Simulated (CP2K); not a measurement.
# C2H6FGeO (SMILES C[CH2][Ge]([OH])[F]): AM1

Aim: the vertical ionisation energy of C2H6FGeO at AM1, from 2 runs. 

The results are computed with CP2K 2026.2.

4 further runs of the same task are left out: 4 set aside as unsound or not needed.

## (1) The system as given

C2H6FGeO has 11 atoms, charge 0, and is taken as a doublet. SMILES: `C[CH2][Ge]([OH])[F]`. Geometry: a rough force-field guess. This is one conformer, not always the lowest.

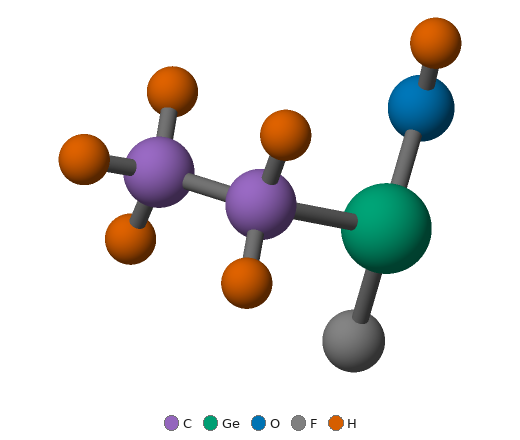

Viewed from a chosen angle; carbon purple, germanium teal, oxygen blue, fluorine grey, hydrogen orange.

## (2) Energy and gradient at AM1

File job.inp:

```
&GLOBAL
  PROJECT_NAME job
  RUN_TYPE ENERGY_FORCE
  PRINT_LEVEL MEDIUM
&END GLOBAL

&FORCE_EVAL
  METHOD QUICKSTEP
  &DFT
    MULTIPLICITY 2
    SPIN_POLARIZED T
    &QS
      METHOD AM1
      EPS_DEFAULT 1.0E-10
      &SE
        &COULOMB
          CUTOFF [angstrom] 50
          RC_RANGE [angstrom] 0
        &END COULOMB
        &EXCHANGE
          CUTOFF [angstrom] 50
          RC_RANGE [angstrom] 0
        &END EXCHANGE
      &END SE
    &END QS
    &POISSON
      PERIODIC NONE
      POISSON_SOLVER ANALYTIC
    &END POISSON
    &SCF
      SCF_GUESS ATOMIC
      EPS_SCF 1.0E-07
      MAX_SCF 150
      ADDED_MOS 8
      &DIAGONALIZATION
        ALGORITHM STANDARD
      &END DIAGONALIZATION
      &MIXING
        METHOD DIRECT_P_MIXING
        ALPHA 0.4
      &END MIXING
    &END SCF
    &PRINT
      &MOMENTS
        PERIODIC F
        REFERENCE COM
        MAX_MOMENT 1
      &END MOMENTS
      &MO ON
        ENERGIES T
        OCCUPATION_NUMBERS T
        NDIGITS 6
        &EACH
          QS_SCF 0
        &END EACH
        ADD_LAST NUMERIC
      &END MO
      &HIRSHFELD OFF
      &END HIRSHFELD
    &END PRINT
  &END DFT
  &SUBSYS
    &CELL
      ABC 19.5 19.3 20.5
      PERIODIC NONE
    &END CELL
    &COORD
      C     -0.761300     0.106000    -1.016000
      C      0.282800    -0.738200    -0.455900
      Ge     1.171600     0.172400     0.993800
      O      0.106900     0.571300     2.298700
      F      1.937900     1.645600     0.396400
      H     -0.374700     1.110300    -1.421300
      H     -1.532400     0.391600    -0.239500
      H     -1.281600    -0.362100    -1.865900
      H      1.027600    -0.961400    -1.206900
      H     -0.154900    -1.677700    -0.050300
      H     -0.356300    -0.315000     2.587500
    &END COORD
    &TOPOLOGY
      &CENTER_COORDINATES
      &END CENTER_COORDINATES
    &END TOPOLOGY
  &END SUBSYS
  &PRINT
    &FORCES ON
    &END FORCES
  &END PRINT
&END FORCE_EVAL
```

Run with:

```console
OMP_NUM_THREADS=1 cp2k.psmp -i job.inp > job.out 2>&1
```

Output:

```text
CP2K| version string:                                       CP2K version 2026.2
[...]
 GLOBAL| Method name                                                        CP2K
[...]
 GLOBAL| Run type                                                   ENERGY_FORCE
[...]
                             - Atoms:                                         11
[...]
                             - Spherical basis functions:                     26
[...]
 Number of electrons:                                                         16
[...]
     1 P_Mix/Diag. 0.40E+00    0.0     0.36553988       -38.3144723135 -3.83E+01
[...]
    24 DIIS/Diag.  0.66E-07    0.0     0.00000008       -45.1247552459 -2.13E-13
  *** SCF run converged in    24 steps ***
  Core-core repulsion energy [eV]:                           2197.55371592488655
  Core Hamiltonian energy [eV]:                             -2026.35834429701413
  Two-electron integral energy [eV]:                        -2798.20481611680270
  Electronic energy [eV]:                                   -3425.46075235541548
  Total energy [eV]:                                        -1227.90703643052893
  Atomic reference energy [eV]:                              1222.76881201898595
  Heat of formation [kcal/mol]:                              -118.49027920137907
[...]
 SE_DIPOLE| Moment [Debye]          0.49783410       3.16128020      -0.06098020
 SE_DIPOLE| Derivative [a.u.]       0.00000000       0.00000000       0.00000000
 ENERGY| Total FORCE_EVAL ( QS ) energy [hartree]            -45.124755245943916
 FORCES| Atomic forces [hartree/bohr]
 FORCES|   Atom     x               y               z               |f|
 FORCES|      1 -2.23836706E-02  4.48886702E-02 -6.79366145E-03   5.06179342E-02
 FORCES|      2 -1.35284558E-03 -1.33642078E-02  1.57158927E-02   2.06741753E-02
 FORCES|      3  8.31821080E-02  1.08624979E-02 -6.48614126E-02   1.06038954E-01
 FORCES|      4 -7.88433253E-02 -3.20035102E-02  7.85239440E-02   1.15786460E-01
 FORCES|      5 -1.97552214E-02 -2.67140895E-02  1.50758257E-02   3.64855022E-02
 FORCES|      6  7.05332759E-05 -1.44265609E-02  6.22378122E-03   1.57119727E-02
 FORCES|      7  2.40666778E-03 -4.12266794E-03 -3.20348903E-03   5.74898101E-03
 FORCES|      8 -6.33902096E-03 -7.76258667E-03 -7.77351623E-03   1.26833944E-02
 FORCES|      9  1.63013474E-02 -8.88453547E-03 -1.49997747E-02   2.38675960E-02
 FORCES|     10  1.17444620E-03 -3.58889990E-03 -1.40802154E-03   4.03014280E-03
 FORCES|     11  2.55389812E-02  5.51158901E-02 -1.64995680E-02   6.29462997E-02
 FORCES| Sum     1.41553436E-15 -2.49800181E-16  1.45716772E-16
 FORCES| Total atomic force                                       1.44477369E-15
[...]
```

It took 0.5 s on 1 thread of Arm Neoverse N1, shared host; peak memory 0.14 GiB.

## (3) The singlet cation, same level

File mol.inp:

```
&global
  project_name mol
  run_type ENERGY_FORCE
  print_level MEDIUM
&end global

&force_eval
  method Quickstep
  &dft
    charge 1
    &qs
      method AM1
      eps_default 1.0E-10
      &se
        &coulomb
          cutoff [angstrom] 50
          rc_range [angstrom] 0
        &end coulomb
        &exchange
          cutoff [angstrom] 50
          rc_range [angstrom] 0
        &end exchange
      &end se
    &end qs
    &poisson
      periodic NONE
      poisson_solver ANALYTIC
    &end poisson
    &scf
      scf_guess ATOMIC
      eps_scf 1.0E-07
      max_scf 50
      &ot
        minimizer CG
        preconditioner FULL_ALL
      &end ot
      &outer_scf
        eps_scf 1.0E-07
        max_scf 10
      &end outer_scf
    &end scf
    &print
      &moments
        periodic F
        reference COM
        max_moment 1
      &end moments
      &mo_cubes
        nlumo 1
        nhomo -1
        write_cube F
      &end mo_cubes
      &hirshfeld OFF
      &end hirshfeld
    &end print
  &end dft
  &subsys
    &cell
      abc 19.5 19.3 20.5
      periodic NONE
    &end cell
    &coord
      C     -0.761300     0.106000    -1.016000
      C      0.282800    -0.738200    -0.455900
      Ge     1.171600     0.172400     0.993800
      O      0.106900     0.571300     2.298700
      F      1.937900     1.645600     0.396400
      H     -0.374700     1.110300    -1.421300
      H     -1.532400     0.391600    -0.239500
      H     -1.281600    -0.362100    -1.865900
      H      1.027600    -0.961400    -1.206900
      H     -0.154900    -1.677700    -0.050300
      H     -0.356300    -0.315000     2.587500
    &end coord
    &topology
      &center_coordinates
      &end center_coordinates
    &end topology
  &end subsys
  &print
    &forces ON
    &end forces
  &end print
&end force_eval
```

Run with:

```console
OMP_NUM_THREADS=1 cp2k.psmp -i mol.inp > mol.out 2>&1
```

Output:

```text
CP2K| version string:                                       CP2K version 2026.2
[...]
 GLOBAL| Method name                                                        CP2K
[...]
 GLOBAL| Run type                                                   ENERGY_FORCE
[...]
                             - Atoms:                                         11
[...]
                             - Spherical basis functions:                     26
[...]
 Number of electrons:                                                         30
[...]
     1 OT CG       0.15E+00    0.0     0.33477183       -38.9735535665 -3.90E+01
[...]
     3 OT CG       0.50E+00    0.0     0.00000005       -44.7954307086 -2.12E-12
  *** SCF run converged in     3 steps ***
  Core-core repulsion energy [eV]:                           2197.55371592488655
  Core Hamiltonian energy [eV]:                             -1994.68119801965304
  Two-electron integral energy [eV]:                        -2843.63635587234148
  Electronic energy [eV]:                                   -3416.49937595582378
  Total energy [eV]:                                        -1218.94566003093723
  Atomic reference energy [eV]:                              1222.76881201898595
  Heat of formation [kcal/mol]:                                88.16398627423233
[...]
 SE_DIPOLE| Moment [Debye]         -0.89597076       4.91861061      -1.39250780
 SE_DIPOLE| Derivative [a.u.]       0.00000000       0.00000000       0.00000000
 *** WARNING in qs_scf_post_se.F:140 :: Printing of MO cube files not ***
 *** implemented for Semi-Empirical method.                           ***
 ENERGY| Total FORCE_EVAL ( QS ) energy [hartree]            -44.795430708579858
 FORCES| Atomic forces [hartree/bohr]
 FORCES|   Atom     x               y               z               |f|
 FORCES|      1 -1.81338367E-02  5.25895823E-02  2.51721038E-03   5.56851555E-02
 FORCES|      2  2.02940863E-03 -3.37132963E-02  8.37009035E-03   3.47960237E-02
 FORCES|      3  5.37035406E-02  6.74031574E-02 -6.01819720E-02   1.05114821E-01
 FORCES|      4 -4.46974347E-02 -4.65726696E-02  5.83393075E-02   8.70077527E-02
 FORCES|      5 -1.96430697E-02 -4.74497915E-02  2.77143374E-02   5.83559543E-02
 FORCES|      6 -1.81737772E-04 -1.37548828E-02  4.63367481E-03   1.45155355E-02
 FORCES|      7  1.08963640E-03 -4.37258495E-03 -3.27659665E-03   5.57161486E-03
 FORCES|      8 -5.38368196E-03 -1.11612863E-02 -9.30727498E-03   1.54978615E-02
 FORCES|      9  1.65777694E-02 -1.00891534E-02 -1.82819865E-02   2.66616669E-02
 FORCES|     10 -4.91123526E-04 -5.94430602E-03 -2.56152378E-03   6.49133118E-03
 FORCES|     11  1.51305294E-02  5.30652313E-02 -7.96526660E-03   5.57521045E-02
 FORCES| Sum     5.27355937E-16  8.04911693E-16 -4.85722573E-17
 FORCES| Total atomic force                                       9.63507333E-16
[...]
```

Wall time 1.2 s (1 thread of Arm Neoverse N1, shared host); peak memory 0.14 GiB.

## (4) Results

Level: AM1.

| quantity | value |
| --- | --- |
| doublet C2H6FGeO: total energy | -45.12476 Eh |
| doublet C2H6FGeO: dipole moment | 3.20 D |
| doublet C2H6FGeO: HOMO energy (highest over α and β) | -9.25 eV |
| doublet C2H6FGeO: LUMO energy (lowest over α and β) | -1.17 eV |
| doublet C2H6FGeO: heat of formation at this unrelaxed shape | -118.5 kcal/mol |
| doublet C2H6FGeO: largest force on an atom | 5.954 eV/Å |
| singlet cation: total energy | -44.79543 Eh |
| singlet cation: heat of formation at this unrelaxed shape | 88.2 kcal/mol |
| singlet cation: largest force on an atom | 5.405 eV/Å |
| vertical ionisation energy (to the singlet cation) | 8.961 eV |

What this shows: Removing an electron at fixed nuclei costs 8.96 eV (865 kJ/mol). The largest force (doublet C2H6FGeO) is 5.95 eV/Å: the shape isn't a stationary point for this species at this level. Only the singlet of the ionised species was computed; a triplet could lie lower.
